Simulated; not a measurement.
**I(V) of Cr(110) / 5.5 Å vacuum / V(110)**

How does Cr(110) / 5.5 Å vacuum / V(110) conduct as the bias rises, and where does the voltage fall?

Program: an electronic-structure code. Level of theory: plane-wave DFT, PBE, PAW files; density and current solved under bias between two reservoirs (Landauer), atoms on ideal sites; PAW set soft_1, in the first sound run; inputs show where later runs differ. Results are calculated unless marked as measured.

### Step 1. Set-up

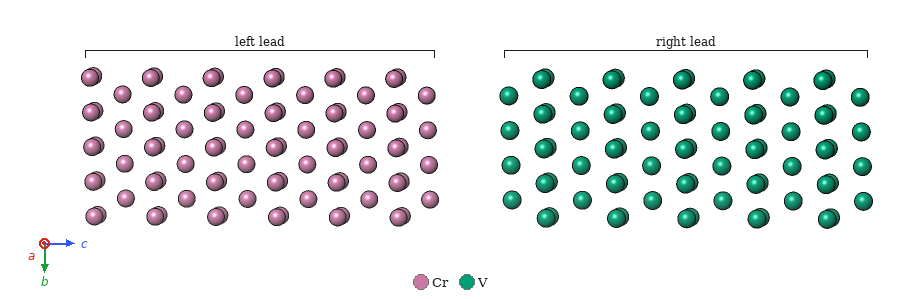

The starting structure, seen from the side, with the c axis across the page (chromium pink, vanadium teal). 1×4×1 cells are drawn. Some periodic images of atoms are drawn too.

The cell holds 23 atoms: 12 Cr and 11 V. Its edges and angles: a = 2.498 Å, b = 2.498 Å, c = 65.489 Å, α = 90.0°, β = 90.0°, γ = 109.5°. It derives from Cr and V. Regions: left lead, 12 atoms (12 Cr); right lead, 11 atoms (11 V). Vacuum lies along c.

### Step 2. Current against voltage

The density is solved on a 8×8 mesh with one point along the slab's normal, since vacuum closes the cell; the transmission takes a finer 24×24 mesh, because tunnelling weighs small parts of the zone. The current is taken at 300 K, and the energy step of 0.036 eV resolves that Fermi function; the density is filled with the wider smearing of 0.1 eV, which the coarser mesh needs. The outer part of each lead acts as a reservoir. Both signs of the bias are run because the two electrodes differ.

The input, input.yaml:

```yaml
crystal:
  lattice:
    - [1.44195, -2.0392252463, 0.0]
    - [1.44195, 2.0392252463, 0.0]
    - [0.0, 0.0, 65.4890959254]
  atoms:
    - { symbol: Cr, position: [0.0, 0.0, 0.1068880231] }
    - { symbol: Cr, position: [0.5, 0.5, 0.1380264167] }
    - { symbol: Cr, position: [0.0, 0.0, 0.1691648104] }
    - { symbol: Cr, position: [0.5, 0.5, 0.200303204] }
    - { symbol: Cr, position: [0.0, 0.0, 0.2314415976] }
    - { symbol: Cr, position: [0.5, 0.5, 0.2625799912] }
    - { symbol: Cr, position: [0.0, 0.0, 0.2937183848] }
    - { symbol: Cr, position: [0.5, 0.5, 0.3248567784] }
    - { symbol: Cr, position: [0.0, 0.0, 0.355995172] }
    - { symbol: Cr, position: [0.5, 0.5, 0.3871335656] }
    - { symbol: Cr, position: [0.0, 0.0, 0.4182719593] }
    - { symbol: Cr, position: [0.5, 0.5, 0.4494103529] }
    - { symbol: V, position: [0.5, 0.5, 0.5333937996] }
    - { symbol: V, position: [0.0, 0.0, 0.5693656173] }
    - { symbol: V, position: [0.5, 0.5, 0.6053374351] }
    - { symbol: V, position: [0.0, 0.0, 0.6413092528] }
    - { symbol: V, position: [0.5, 0.5, 0.6772810705] }
    - { symbol: V, position: [0.0, 0.0, 0.7132528882] }
    - { symbol: V, position: [0.5, 0.5, 0.749224706] }
    - { symbol: V, position: [0.0, 0.0, 0.7851965237] }
    - { symbol: V, position: [0.5, 0.5, 0.8211683414] }
    - { symbol: V, position: [0.0, 0.0, 0.8571401591] }
    - { symbol: V, position: [0.5, 0.5, 0.8931119769] }
kpoints:
  mp_grid: { grid: [8, 8, 1] }
hamiltonian:
  xc: pbe
  pseudopotentials: { kind: paw, paw: { folder: soft_1 } }
scf:
  occupations: { method: fermi_dirac, width: 0.1 }
  max_iter: 80
output:
  current_voltage:
    leads: [[5, 7], [16, 18]]
    bias: [0.3, -0.3, 0.6, -0.6]
    kmesh: [24, 24]
    de: 0.036
    electrode_ends: [11, 12]
  write_potential: true
  write_density: true
  volumetric_format: npy
  elf: true
```

Command:

```
$ dft run input.yaml --threads 4 --pin off --max-ram 15360MiB --backend cpu --events-out ev --progress --plain --runs-dir out
```

Numbers of over 12 decimals in the logs are rounded to 6 here.

Log:

```text
Engine: dft, aarch64-unknown-linux-gnu
Pseudopotentials: kind: paw
Pseudopotential: Cr, paw, valence charge 14, recommended cutoff 420 eV (normal), soft_1/Cr.paw
Pseudopotential: V, paw, valence charge 13, recommended cutoff 420 eV (normal), soft_1/V.paw
Functional definition: PBE
  parameter kappa = 0.804
  parameter beta = 0.066725
  exchange = pbe_x(kappa = kappa, mu = beta*pi^2/3)
  correlation = pbe_c(beta = beta)
Crystal: 23 atoms, lattice volume = 385.136 Å³
Basis set: ecut = 420 eV, 7473 PW (Γ)
Bands: 187, of which v1, the nominal top of the filled ones, is band 156 counted from 1 (155 counted from 0)
Symmetry: 4 space group operations
Space group: Cmm2 (ITA 35), of the structure as read, at distance tolerance 7.3e-5 Å
k-points: 21 of 64
Non-local potential: Cr, projectors of the file, l = 0: 3, l = 1: 2, l = 2: 3, l = 3: 1
Non-local potential: V, projectors of the file, l = 0: 3, l = 1: 2, l = 2: 3, l = 3: 1
PAW form: soft (Blöchl's): semilocal exchange-correlation on the pseudo side does not see the compensation charge
PAW one-centre angular grid: Cr, 590 points (default); XC on 64 Gauss nodes
PAW one-centre angular grid: V, 590 points (default); XC on 64 Gauss nodes
Initial wavefunctions: pseudopotential atomic-orbital guess
Functional: x = pbe(κ = 0.804, μ = 0.219515), c = pbe(β = 0.066725)
SCF iter   1: F=—  HF=-72618.471528 eV  |F-HF|=—  |Δ(HF+E_count)|=         —  Δρ=2.80e-1  dr2=3.25e4  ethr=3.10e-3  ⟨swp⟩=9.3  Hψ=17604  notcnv=0
preconditioner: auto → LDOS  [metal: Δε(μ)=0.006 eV  Ē_g=3.579 eV  σ=0.100 eV  W_gap=0.02  n_scr=54 (ndim 8)  ℏωp=21.3 eV  f_vac=0.197  D(μ)=32.97/eV (n_scr^D=428)  β→1.0]
SCF iter   2: F=—  HF=-72677.571559 eV  |F-HF|=—  |Δ(HF+E_count)|=    5.91e1  Δρ=4.90e-1  dr2=2.53e4  ethr=3.10e-3  ⟨swp⟩=4.9  Hψ=54030  notcnv=0  defer=17
automatic band count: the SCF goes on with 218 bands, as 187 were too few: the levels above may hold too much charge
SCF iter   3: F=—  HF=-72585.583162 eV  |F-HF|=—  |Δ(HF+E_count)|=    9.20e1  Δρ=1.74e-1  dr2=6.29e2  ethr=3.10e-3  ⟨swp⟩=3.2  Hψ=12028  notcnv=0  defer=121
SCF iter   4: F=—  HF=-72595.122527 eV  |F-HF|=—  |Δ(HF+E_count)|=    9.54e0  Δρ=2.05e-1  dr2=1.02e4  ethr=3.10e-3  ⟨swp⟩=6.6  Hψ=16710  notcnv=0  defer=69  recentre
SCF iter   5: F=—  HF=-72585.338869 eV  |F-HF|=—  |Δ(HF+E_count)|=    9.78e0  Δρ=1.82e-1  dr2=1.61e4  ethr=3.10e-3  ⟨swp⟩=3.9  Hψ=10832  notcnv=0  defer=159
SCF iter   6: F=—  HF=-72585.071153 eV  |F-HF|=—  |Δ(HF+E_count)|=   2.68e-1  Δρ=1.80e-1  dr2=1.61e4  ethr=3.10e-3  ⟨swp⟩=3.5  Hψ=7547  notcnv=0  defer=144
SCF iter   7: F=—  HF=-72596.777214 eV  |F-HF|=—  |Δ(HF+E_count)|=    1.17e1  Δρ=2.40e-1  dr2=3.00e4  ethr=3.10e-3  ⟨swp⟩=5.5  Hψ=10297  notcnv=0  defer=156
SCF iter   8: F=—  HF=-72582.152494 eV  |F-HF|=—  |Δ(HF+E_count)|=    1.46e1  Δρ=1.67e-1  dr2=1.42e4  ethr=3.10e-3  ⟨swp⟩=4.7  Hψ=13642  notcnv=0  defer=174
SCF iter   9: F=—  HF=-72572.371455 eV  |F-HF|=—  |Δ(HF+E_count)|=    9.78e0  Δρ=1.06e-1  dr2=6.51e3  ethr=3.10e-3  ⟨swp⟩=5.6  Hψ=12508  notcnv=0  defer=127
SCF iter  10: F=—  HF=-72578.320762 eV  |F-HF|=—  |Δ(HF+E_count)|=    5.95e0  Δρ=1.47e-1  dr2=8.71e3  ethr=3.10e-3  ⟨swp⟩=5.1  Hψ=13565  notcnv=0  defer=113
[...]
SCF iter  14: F=—  HF=-72564.911871 eV  |F-HF|=—  |Δ(HF+E_count)|=   1.99e-2  Δρ=4.83e-3  dr2=4.33e0  ethr=3.10e-3  ⟨swp⟩=2.1  Hψ=5438  notcnv=0  defer=83
SCF iter  15: F=—  HF=-72564.900363 eV  |F-HF|=—  |Δ(HF+E_count)|=   1.15e-2  Δρ=2.07e-3  dr2=1.72e0  ethr=1.39e-3  ⟨swp⟩=2.3  Hψ=6046  notcnv=0  defer=92
SCF iter  16: F=—  HF=-72564.897336 eV  |F-HF|=—  |Δ(HF+E_count)|=   3.03e-3  Δρ=6.45e-4  dr2=1.29e-2  ethr=5.54e-4  ⟨swp⟩=2.0  Hψ=4930  notcnv=0  defer=93
SCF iter  17: F=—  HF=-72564.895643 eV  |F-HF|=—  |Δ(HF+E_count)|=   1.69e-3  Δρ=3.38e-4  dr2=4.77e-3  ethr=4.15e-6  ⟨swp⟩=2.1  Hψ=5875  notcnv=0  defer=93
SCF iter  18: F=—  HF=-72564.895640 eV  |F-HF|=—  |Δ(HF+E_count)|=   3.52e-6  Δρ=1.07e-4  dr2=2.79e-4  ethr=1.53e-6  ⟨swp⟩=1.9  Hψ=5258  notcnv=0  defer=93
SCF iter  19: F=—  HF=-72564.895639 eV  |F-HF|=—  |Δ(HF+E_count)|=   9.19e-7  Δρ=3.58e-5  dr2=3.48e-5  ethr=8.98e-8  ⟨swp⟩=2.1  Hψ=6504  notcnv=0  defer=93
SCF iter  20: F=—  HF=-72564.895801 eV  |F-HF|=—  |Δ(HF+E_count)|=   1.62e-4  Δρ=3.13e-5  dr2=3.93e-5  ethr=1.12e-8  ⟨swp⟩=2.0  Hψ=6017  notcnv=0  defer=93
SCF iter  21: F=—  HF=-72564.895801 eV  |F-HF|=—  |Δ(HF+E_count)|=   3.63e-7  Δρ=1.28e-5  dr2=5.70e-6  ethr=1.12e-8  ⟨swp⟩=2.0  Hψ=5477  notcnv=0  defer=93
SCF iter  22: F=—  HF=-72564.895801 eV  |F-HF|=—  |Δ(HF+E_count)|=   3.28e-8  Δρ=4.42e-6  dr2=1.77e-7  ethr=1.83e-9  ⟨swp⟩=2.0  Hψ=5914  notcnv=0  defer=93
SCF iter  23: F=-72564.895801 eV  HF=-72564.895801 eV  |F-HF|=1.29e-8  |Δ(HF+E_count)|=   6.50e-9  Δρ=1.94e-6  dr2=3.37e-8  ethr=3.22e-11  ⟨swp⟩=11.2  Hψ=16685  notcnv=0
SCF 1 converged in 23 iterations: F = -72564.895801 eV  dr2 = 3.37e-8
  greatest PAW one-centre occupation: 1.000 electrons in one spin orbital (limit 2), on the Cr atom at site 8 (counted from 0), in its partial waves of l = 0
bias +0 V, iteration  1: dr2 1.16e-1 eV, mean Fermi level 12.2652 eV
bias +0 V, iteration  2: dr2 5.76e-3 eV, mean Fermi level 12.2698 eV
bias +0 V, iteration  3: dr2 1.47e-3 eV, mean Fermi level 12.2667 eV
bias +0 V, iteration  4: dr2 6.84e-4 eV, mean Fermi level 12.2673 eV
bias +0 V, iteration  5: dr2 1.33e-4 eV, mean Fermi level 12.2674 eV
bias +0 V, iteration  6: dr2 5.14e-6 eV, mean Fermi level 12.2676 eV
bias +0 V, iteration  7: dr2 3.93e-7 eV, mean Fermi level 12.2676 eV
bias +0 V, iteration  8: dr2 3.46e-8 eV, mean Fermi level 12.2676 eV
bias +0.3 V, iteration  1: dr2 4.19e2 eV, mean Fermi level 12.2995 eV
bias +0.3 V, iteration  2: dr2 3.24e1 eV, mean Fermi level 12.2847 eV
bias +0.3 V, iteration  3: dr2 4.70e0 eV, mean Fermi level 12.2669 eV
bias +0.3 V, iteration  4: dr2 7.25e-2 eV, mean Fermi level 12.2692 eV
bias +0.3 V, iteration  5: dr2 1.29e-3 eV, mean Fermi level 12.2687 eV
bias +0.3 V, iteration  6: dr2 6.45e-4 eV, mean Fermi level 12.2685 eV
bias +0.3 V, iteration  7: dr2 7.84e-5 eV, mean Fermi level 12.2685 eV
bias +0.3 V, iteration  8: dr2 4.24e-5 eV, mean Fermi level 12.2685 eV
bias +0.3 V, iteration  9: dr2 2.69e-5 eV, mean Fermi level 12.2684 eV
bias +0.3 V, iteration 10: dr2 2.27e-6 eV, mean Fermi level 12.2684 eV
bias +0.3 V, iteration 11: dr2 4.92e-8 eV, mean Fermi level 12.2684 eV
bias -0.3 V, iteration  1: dr2 6.91e-1 eV, mean Fermi level 12.2665 eV
bias -0.3 V, iteration  2: dr2 6.19e-2 eV, mean Fermi level 12.2668 eV
bias -0.3 V, iteration  3: dr2 3.46e-3 eV, mean Fermi level 12.2666 eV
bias -0.3 V, iteration  4: dr2 2.39e-4 eV, mean Fermi level 12.2668 eV
bias -0.3 V, iteration  5: dr2 3.55e-5 eV, mean Fermi level 12.2667 eV
bias -0.3 V, iteration  6: dr2 6.01e-6 eV, mean Fermi level 12.2668 eV
bias -0.3 V, iteration  7: dr2 9.00e-7 eV, mean Fermi level 12.2668 eV
bias -0.3 V, iteration  8: dr2 3.57e-8 eV, mean Fermi level 12.2668 eV
bias +0.6 V, iteration  1: dr2 2.01e0 eV, mean Fermi level 12.2715 eV
bias +0.6 V, iteration  2: dr2 2.41e-1 eV, mean Fermi level 12.2702 eV
bias +0.6 V, iteration  3: dr2 2.50e-2 eV, mean Fermi level 12.2688 eV
bias +0.6 V, iteration  4: dr2 7.24e-4 eV, mean Fermi level 12.2698 eV
bias +0.6 V, iteration  5: dr2 1.42e-4 eV, mean Fermi level 12.2696 eV
bias +0.6 V, iteration  6: dr2 1.03e-5 eV, mean Fermi level 12.2697 eV
bias +0.6 V, iteration  7: dr2 5.08e-6 eV, mean Fermi level 12.2697 eV
bias +0.6 V, iteration  8: dr2 1.56e-6 eV, mean Fermi level 12.2697 eV
bias +0.6 V, iteration  9: dr2 7.14e-8 eV, mean Fermi level 12.2697 eV
bias -0.6 V, iteration  1: dr2 2.18e0 eV, mean Fermi level 12.2645 eV
bias -0.6 V, iteration  2: dr2 5.41e-1 eV, mean Fermi level 12.2654 eV
bias -0.6 V, iteration  3: dr2 6.86e-2 eV, mean Fermi level 12.2647 eV
bias -0.6 V, iteration  4: dr2 1.05e-2 eV, mean Fermi level 12.2654 eV
bias -0.6 V, iteration  5: dr2 7.16e-4 eV, mean Fermi level 12.2653 eV
bias -0.6 V, iteration  6: dr2 7.95e-5 eV, mean Fermi level 12.2653 eV
bias -0.6 V, iteration  7: dr2 4.35e-5 eV, mean Fermi level 12.2654 eV
bias -0.6 V, iteration  8: dr2 1.48e-5 eV, mean Fermi level 12.2653 eV
bias -0.6 V, iteration  9: dr2 2.20e-6 eV, mean Fermi level 12.2653 eV
bias -0.6 V, iteration 10: dr2 1.23e-7 eV, mean Fermi level 12.2653 eV
bias -0.6 V, iteration 11: dr2 3.07e-8 eV, mean Fermi level 12.2653 eV
transmission: 523 of 5181 steps passed
transmission: 1043 of 5181 steps passed
[...]
transmission: 5181 of 5181 steps passed
WARN: The output density's exchange-correlation potential varies sharply where the density is thin. Do not read a vacuum level from v_tot or v_xc, or from such a field of the output density. On a cell that repeats whose density bears no net charge and no dipole along the vacuum's axis use v_es (v_loc + v_h of the components); under efield.dipole_correction with no amplitude use v_es + v_field, which holds any externa [...]
SCF converged after 23 iterations
Free energy (F): -72564.895801 eV
Harris-Foulkes:  -72564.895801 eV  (|F-HF|=1.29e-8)
Internal energy: -72564.014589 eV  (E = F + TS)
E sigma→0 (E₀):  -72564.455195 eV
Entropy (-TS):   -0.881212 eV (-38.314 meV/atom)
Fermi energy:    12.262642 eV
--- Per-component energies (eV) ---
  E_band       = -5127.432151
  E_kinetic    = 6868.350145
  E_local      = -506353.052461  (includes V_loc(G=0)·N_el)
  E_nonlocal   = 1405.349749
  E_hartree    = 250942.236820
  E_xc         = -2651.252670
  E_vxc        = -3364.309663  (∫ρ·V_xc dr)
  E_paw        = -27000.643770  (= ΣΔE_a)
  E_vpaw       = -5568.259666  (= ΣTr[D̂ρ^β])
  E_aug_tail   = 0.021892  (compensation charges beyond the density's cutoff)
  E_ewald      = 204224.975706
  E_smearing   = -0.881212  (= −TS)
  E_closure    = -0.000000  (closes the sum)
  Σ components = -72564.895801   (vs F -72564.895801, Δ=0.00e0)
--- Band table (eV; the first three rows and the last of 21) ---
  k-point 0: bands = [... 152 lower, 11.8241, 11.8477, 11.8582, 11.9228, 11.9316, 11.9503, 12.0340, 12.0876, ... 58 higher]
  k-point 1: bands = [... 152 lower, 11.7628, 11.8240, 11.8605, 11.8747, 11.9028, 11.9350, 11.9578, 12.0127, ... 58 higher]
  k-point 2: bands = [... 152 lower, 11.7496, 11.7777, 11.7966, 11.8742, 11.9906, 12.1129, 12.2349, 12.3458, ... 58 higher]
  k-point 20: bands = [... 152 lower, 13.0230, 13.1101, 13.1691, 13.2144, 13.2306, 13.2428, 13.3217, 13.3519, ... 58 higher]
--- Current–voltage curve ---
  leads      : [5, 7] from 7.00 to 29.43 and [16, 18] from 34.93 to 58.49 Å, reservoirs outside 21.27 and 43.50
  electrodes : end at 29.43 and 34.93 Å
  density    : 395 bands, filled at a thermal energy of 1.000e-1 eV; current at 300 K
  bias (V)   current (A)   every other point   every other energy   edges, levels   drop (V)   electrons moved   misfit (meV)   iterations
        +0      0.0000e0            0.0000e0             0.0000e0        0.0000e0     +0.000            0.00e0           53.9   8
      +0.3     9.4494e-7           1.2060e-6            9.4483e-7       5.1052e-8     +0.290           1.31e-3           57.1   11
      -0.3    -2.0277e-6          -1.9754e-6           -2.0489e-6       7.1737e-8     -0.276          -3.51e-4           45.1   8
      +0.6     6.1512e-7           5.8875e-7            6.1417e-7       3.2371e-8     +0.585           4.14e-3           59.5   9
      -0.6    -4.2346e-6          -4.1251e-6           -4.2524e-6       1.1106e-7     -0.555          -2.19e-3           44.4   11
  At 0 V the conductance is 5.6219e-6 S, 9.5595e13 S/m².
```

Run time: 30 min. Hardware: 4 threads of Arm Neoverse V2, shared host; peak memory 5.7 GiB.

This run has no spin polarisation, although Cr and V can carry a moment.

This step gave:

- free energy: -72564.8958 eV
- energy at zero smearing: -72564.4552 eV
- Fermi energy: 12.26 eV
- conductance at 0 V: 9.56e13 S/m²
- conductance at 0 V per cell: 0.07256 G₀
- current at 0.3 V: 9.45e-7 A
- voltage drop at 0.3 V: 0.2896 V
- current at -0.3 V: -2.03e-6 A
- voltage drop at -0.3 V: -0.2764 V
- current at 0.6 V: 6.15e-7 A
- voltage drop at 0.6 V: 0.5855 V
- current at -0.6 V: -4.23e-6 A
- voltage drop at -0.6 V: -0.5547 V
- cell area: 5.881 Å²
- I/V at the lowest positive bias, per cell: 0.04065 G₀

Cell area 5.881 Å². Current through one cell, I against bias:

| bias (V) | current through one cell, I (μA) |
| --- | --- |
| -0.600 | -4.23 |
| -0.300 | -2.03 |
| 0.000 | 0 |
| 0.300 | 0.945 |
| 0.600 | 0.615 |

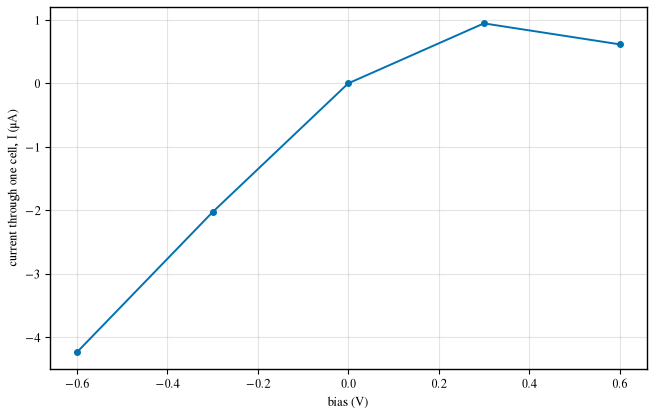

Current through one cell, I against bias.

Curves for up to five of the biases; the window between the two Fermi levels is ±V/2. Table of transmission per spin, zone mean by energy, zero at the mean Fermi level; read off at these points:

| energy (eV) | 0 V | 0.3 V | -0.3 V | 0.6 V | -0.6 V |
| --- | --- | --- | --- | --- | --- |
| -0.576 | - | - | - | 0.0740 | 0.0409 |
| -0.468 | - | - | - | 0.0554 | 0.0742 |
| -0.360 | - | 0.0312 | 0.0655 | 0.0310 | 0.0744 |
| -0.252 | 0.0458 | 0.0366 | 0.0947 | 0.0111 | 0.0862 |
| -0.144 | 0.0906 | 0.0313 | 0.0968 | 0.0105 | 0.104 |
| -0.036 | 0.0707 | 0.0620 | 0.101 | 0.00849 | 0.107 |
| 0.000 | 0.0731 | 0.0544 | 0.0942 | 0.00554 | 0.113 |
| 0.036 | 0.0721 | 0.0410 | 0.0866 | 0.00451 | 0.114 |
| 0.144 | 0.0437 | 0.0255 | 0.0641 | 0.0339 | 0.0888 |
| 0.252 | 0.0294 | 0.0219 | 0.0376 | 0.00509 | 0.0588 |
| 0.360 | - | 0.0113 | 0.0240 | 0.00464 | 0.0319 |
| 0.468 | - | - | - | 0.00387 | 0.0201 |
| 0.576 | - | - | - | 0.0153 | 0.0132 |

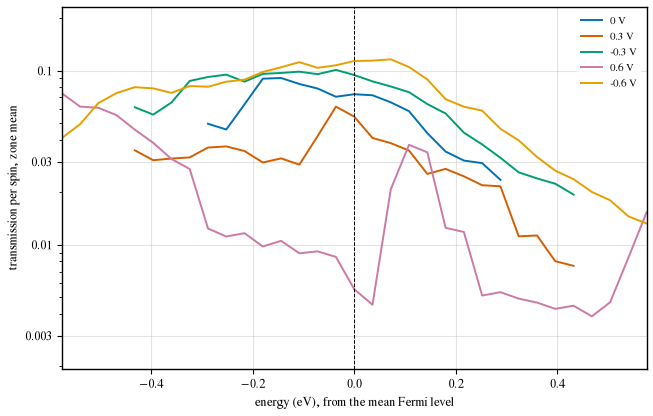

Transmission per spin, zone mean, plotted against energy.

The open channels of the leads at 0 V, zone mean by energy, zero at the Fermi level:

| energy (eV) | channels left | channels right |
| --- | --- | --- |
| -0.288 | 0.788 | 1.37 |
| -0.252 | 0.799 | 1.41 |
| -0.216 | 0.826 | 1.42 |
| -0.180 | 0.799 | 1.44 |
| -0.144 | 0.826 | 1.35 |
| -0.108 | 0.785 | 1.32 |
| -0.072 | 0.809 | 1.24 |
| -0.036 | 0.785 | 1.19 |
| 0.000 | 0.819 | 1.20 |
| 0.036 | 0.854 | 1.18 |
| 0.072 | 0.858 | 1.11 |
| 0.108 | 0.903 | 1.06 |
| 0.144 | 0.931 | 1.07 |
| 0.180 | 0.969 | 1.07 |
| 0.216 | 1.00 | 1.04 |
| 0.252 | 1.05 | 1.05 |
| 0.288 | 1.08 | 0.979 |

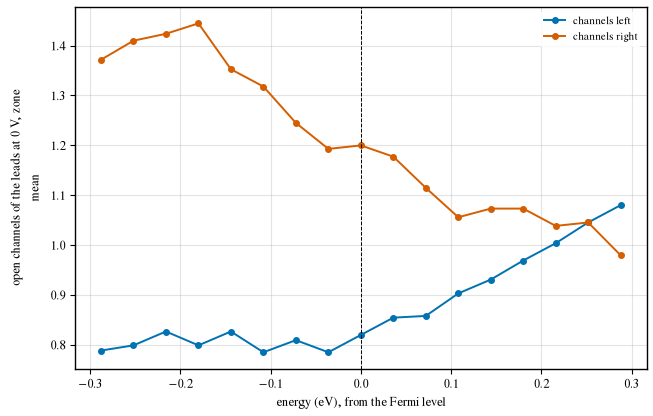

Open channels of the leads at 0 V, zone mean, plotted against energy.

The Hartree potential energy less that at 0 V, planar mean by z:

| z (Å) | 0.3 V (eV) | -0.3 V (eV) | 0.6 V (eV) | -0.6 V (eV) |
| --- | --- | --- | --- | --- |
| 0 | -0.00368 | 0.00123 | -0.00643 | 0.00213 |
| 5 | 0.142 | -0.143 | 0.284 | -0.286 |
| 10 | 0.151 | -0.150 | 0.302 | -0.301 |
| 15 | 0.149 | -0.147 | 0.300 | -0.293 |
| 20 | 0.145 | -0.139 | 0.293 | -0.277 |
| 25 | 0.144 | -0.136 | 0.292 | -0.277 |
| 30 | 0.146 | -0.135 | 0.295 | -0.275 |
| 35 | -0.142 | 0.117 | -0.283 | 0.268 |
| 40 | -0.145 | 0.141 | -0.292 | 0.280 |
| 45 | -0.146 | 0.141 | -0.294 | 0.279 |
| 50 | -0.148 | 0.147 | -0.297 | 0.293 |
| 55 | -0.149 | 0.149 | -0.298 | 0.298 |
| 60 | -0.152 | 0.151 | -0.303 | 0.302 |
| 65 | -0.0186 | 0.0161 | -0.0360 | 0.0318 |

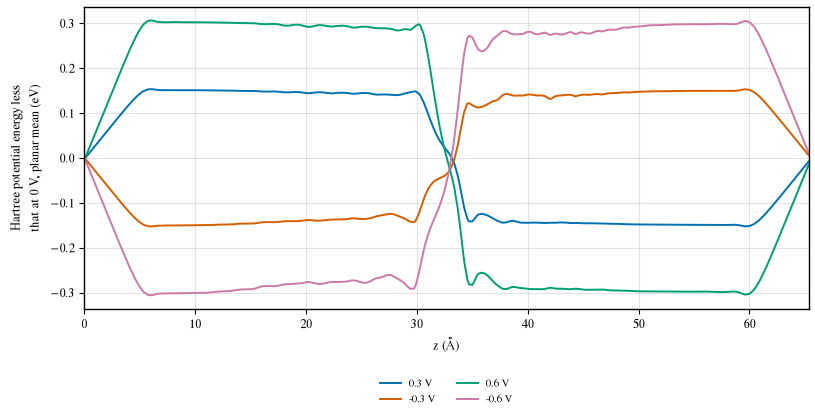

Hartree potential energy less that at 0 V, planar mean against z.

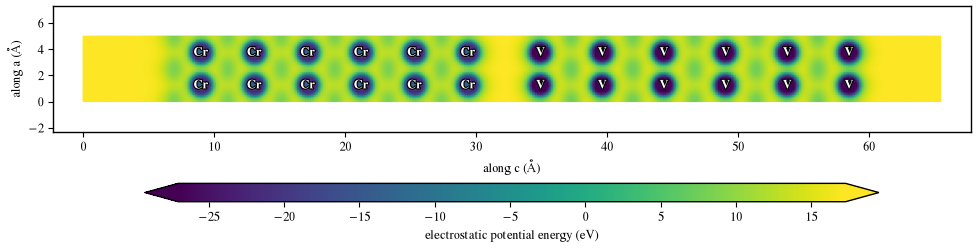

Electrostatic potential energy in the ca plane at fractional y = 0.500, with atoms of Cr and V within 0.2 Å of it. With pseudopotentials it is smooth inside the atoms' cores, unlike the true potential.

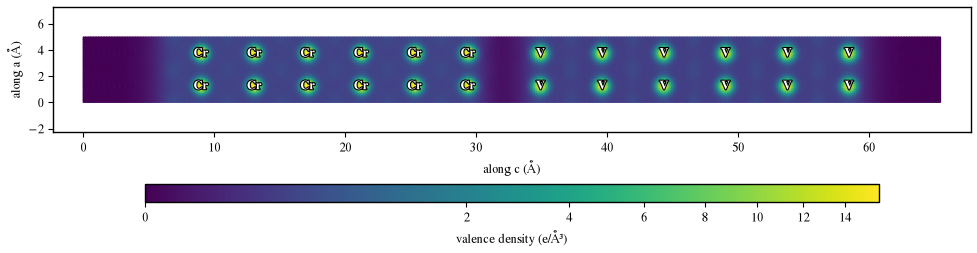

Valence density in the ca plane at fractional y = 0.500, with atoms of Cr and V within 0.2 Å of it. It is the smooth field of the valence electrons, not physical close to the nuclei. The colour scale is stretched toward low values.

[end of part 1 of 2]

[Logs are printed without paths, hosts, clocks, repeated set-up lines and the standing remarks that a program may print on its own settings, such as how far it seeks lower states.]

[Hosts, paths, dates, database ids (printed as entryN), source tags and the programs' standing remarks are cut or masked in the printed files.]
